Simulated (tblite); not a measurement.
# C$_{6}$H$_{11}$B: saddle-point search

The run: saddle-point search of C$_{6}$H$_{11}$B, SMILES C=C[C@@H]1BCCC1. Method and program: GFN2-xTB saddle search (eigenvector following) and harmonic vibrations, gas phase (tblite 0.8.0).

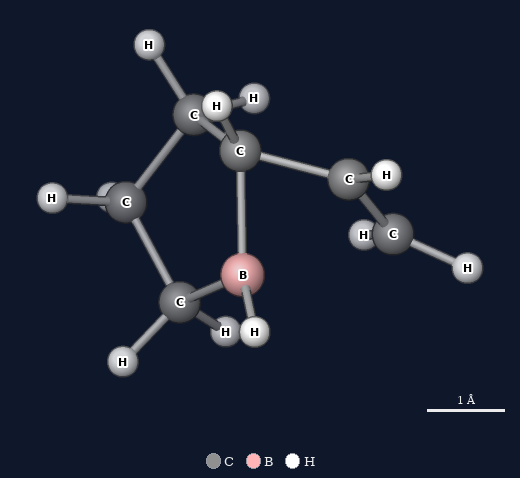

Fig. 1: The starting structure (ball-and-stick view, seen at a tilt).

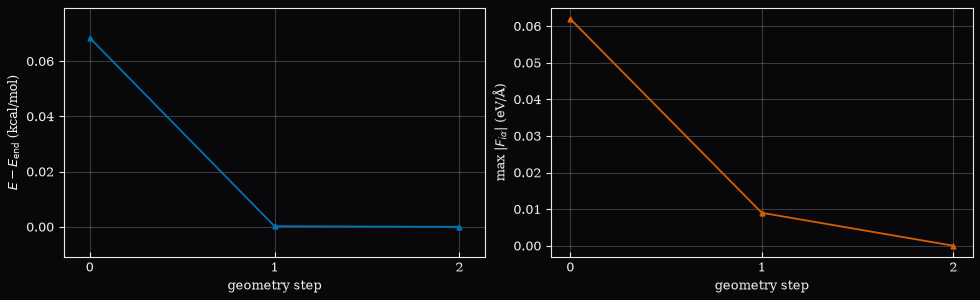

Fig. 2: Progress of the saddle-point search, step by step (steps are counted from 0).

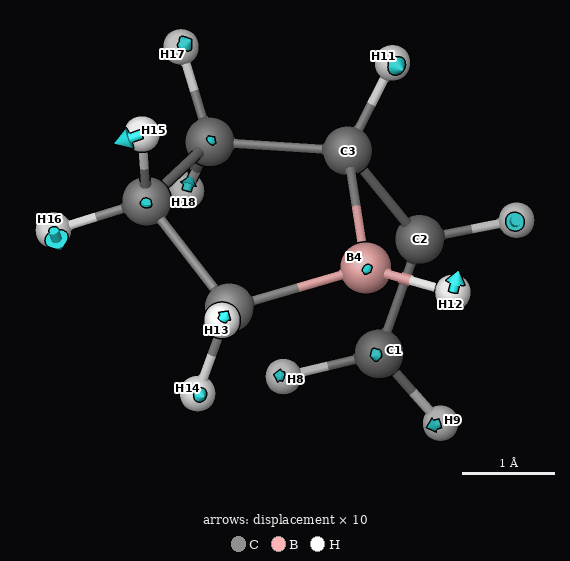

Fig. 3: The starting structure with the displacements as teal arrows, magnified 10 times (ball-and-stick view, seen at a tilt). The two geometries are laid on each other by the best rigid fit. After 2 geometry steps the energy has fallen by 0.07 kcal/mol. The largest force component goes from 0.062 to under 0.0001 eV/Å. The largest move after the best rigid fit is that of H16, 0.039 Å. Largest moves by element: H 0.039 Å, C 0.013 Å, B 0.009 Å. (Atoms are counted from 1 in the order of the input.)

These pictures come from the run below.

## Input file
```
{"job": {"xc": "GFN2-xTB", "basis": "xTB", "kind": "saddle"}, "charge": 0, "multiplicity": 1}
C      1.587787    -1.159723    -0.443517
C      1.748658     0.062225     0.114938
C      0.634025     0.992536     0.297478
B      0.219424    -0.351876     1.106810
C     -1.200197    -0.780966     0.485462
C     -1.662513     0.428650    -0.345705
C     -0.394247     1.138901    -0.826678
H      0.785183    -1.383066    -1.120667
H      2.364399    -1.904496    -0.372812
H      2.639338     0.254157     0.700845
H      0.930916     1.933759     0.745481
H      0.591838    -0.678854     2.166730
H     -1.921025    -0.987287     1.278475
H     -1.180619    -1.680438    -0.130216
H     -2.215677     1.108593     0.304593
H     -2.316748     0.149235    -1.172985
H     -0.591861     2.188099    -1.049269
H     -0.018682     0.670549    -1.738963
```

The first line tells a small driver script what to run in tblite; the rest is the geometry in Å.

Launch command:
```bash
OMP_NUM_THREADS=1 python <driver script> task.json out
```

## Log
```
step      E/eV     max force
  0    -534.25975   0.0673
  1    -534.26271   0.0128
  2    -534.26272   0.0000
lowest wavenumbers (cm-1): -214.7 115.3 250.0 292.2 384.7 493.7
```

## Trajectory as extended XYZ (Å, eV, eV/Å), 3 frames, from step=0 to step=2
```
18
Properties=species:S:1:pos:R:3:forces:R:3 step=0 energy=-534.25975
C     1.5878   -1.1597   -0.4435   -0.0110  -0.0120   0.0070
C     1.7487    0.0622    0.1149    0.0080   0.0000  -0.0070
C     0.6340    0.9925    0.2975    0.0040  -0.0160   0.0020
B     0.2194   -0.3519    1.1068    0.0180  -0.0110  -0.0120
C    -1.2002   -0.7810    0.4855   -0.0050   0.0060   0.0090
C    -1.6625    0.4287   -0.3457   -0.0030   0.0050   0.0050
C    -0.3942    1.1389   -0.8267    0.0030  -0.0040   0.0050
H     0.7852   -1.3831   -1.1207    0.0150  -0.0070  -0.0260
H     2.3644   -1.9045   -0.3728   -0.0020  -0.0010  -0.0110
H     2.6393    0.2542    0.7008    0.0200   0.0050  -0.0330
H     0.9309    1.9338    0.7455   -0.0290  -0.0280   0.0520
H     0.5918   -0.6789    2.1667   -0.0140   0.0620   0.0220
H    -1.9210   -0.9873    1.2785   -0.0100  -0.0100   0.0010
H    -1.1806   -1.6804   -0.1302    0.0070   0.0130   0.0020
H    -2.2157    1.1086    0.3046   -0.0230   0.0050  -0.0110
H    -2.3167    0.1492   -1.1730    0.0120  -0.0030  -0.0030
H    -0.5919    2.1881   -1.0493    0.0190  -0.0020   0.0020
H    -0.0187    0.6705   -1.7390   -0.0080  -0.0030  -0.0020
18
Properties=species:S:1:pos:R:3:forces:R:3 step=1 energy=-534.26271
C     1.5747   -1.1626   -0.4436    0.0020   0.0020   0.0020
C     1.7498    0.0620    0.1086    0.0030  -0.0010   0.0020
C     0.6371    0.9907    0.3012    0.0020   0.0050   0.0010
B     0.2273   -0.3566    1.1060    0.0020  -0.0040   0.0080
C    -1.1980   -0.7803    0.4913   -0.0020   0.0010  -0.0010
C    -1.6592    0.4223   -0.3529   -0.0080   0.0040  -0.0010
C    -0.3916    1.1445   -0.8203   -0.0030   0.0000  -0.0010
H     0.7736   -1.3809   -1.1246    0.0010   0.0000   0.0000
H     2.3503   -1.9095   -0.3815   -0.0010   0.0010   0.0000
H     2.6513    0.2519    0.6786   -0.0040  -0.0010  -0.0030
H     0.9264    1.9240    0.7700   -0.0020  -0.0060  -0.0030
H     0.5928   -0.6531    2.1777   -0.0030   0.0020  -0.0080
H    -1.9186   -0.9775    1.2870    0.0010   0.0000  -0.0010
H    -1.1828   -1.6850   -0.1163    0.0000   0.0020   0.0010
H    -2.2373    1.0987    0.2798    0.0060  -0.0080  -0.0080
H    -2.2923    0.1281   -1.1918    0.0070   0.0030   0.0090
H    -0.5901    2.1957   -1.0317    0.0000  -0.0020   0.0000
H    -0.0134    0.6876   -1.7374   -0.0010   0.0010   0.0020
18
Properties=species:S:1:pos:R:3:forces:R:3 step=2 energy=-534.26272
C     1.5746   -1.1625   -0.4437    0.0000   0.0000   0.0000
C     1.7498    0.0620    0.1085    0.0000   0.0000   0.0000
C     0.6371    0.9907    0.3013    0.0000   0.0000   0.0000
B     0.2274   -0.3568    1.1060    0.0000   0.0000   0.0000
C    -1.1981   -0.7801    0.4915    0.0000   0.0000   0.0000
C    -1.6590    0.4220   -0.3532    0.0000   0.0000   0.0000
C    -0.3916    1.1446   -0.8201    0.0000   0.0000   0.0000
H     0.7735   -1.3807   -1.1246    0.0000   0.0000   0.0000
H     2.3501   -1.9095   -0.3817    0.0000   0.0000   0.0000
H     2.6512    0.2519    0.6783    0.0000   0.0000   0.0000
H     0.9264    1.9237    0.7700    0.0000   0.0000   0.0000
H     0.5929   -0.6535    2.1772    0.0000   0.0000   0.0000
H    -1.9186   -0.9766    1.2875    0.0000   0.0000   0.0000
H    -1.1833   -1.6852   -0.1154    0.0000   0.0000   0.0000
H    -2.2376    1.0982    0.2788    0.0000   0.0000   0.0000
H    -2.2913    0.1275   -1.1922    0.0000   0.0000   0.0000
H    -0.5904    2.1958   -1.0310    0.0000   0.0000   0.0000
H    -0.0132    0.6884   -1.7374    0.0000   0.0000   0.0000
```

## Results in brief

- outcome: converged
- total energy: −534.2627 eV
- point group: C1
- hardware: 1 CPU thread, shared host
- wall time: 4.1 s
- peak memory: 0.19 GiB

Hardware: one thread of Arm Neoverse N1. The machine was shared with other jobs.
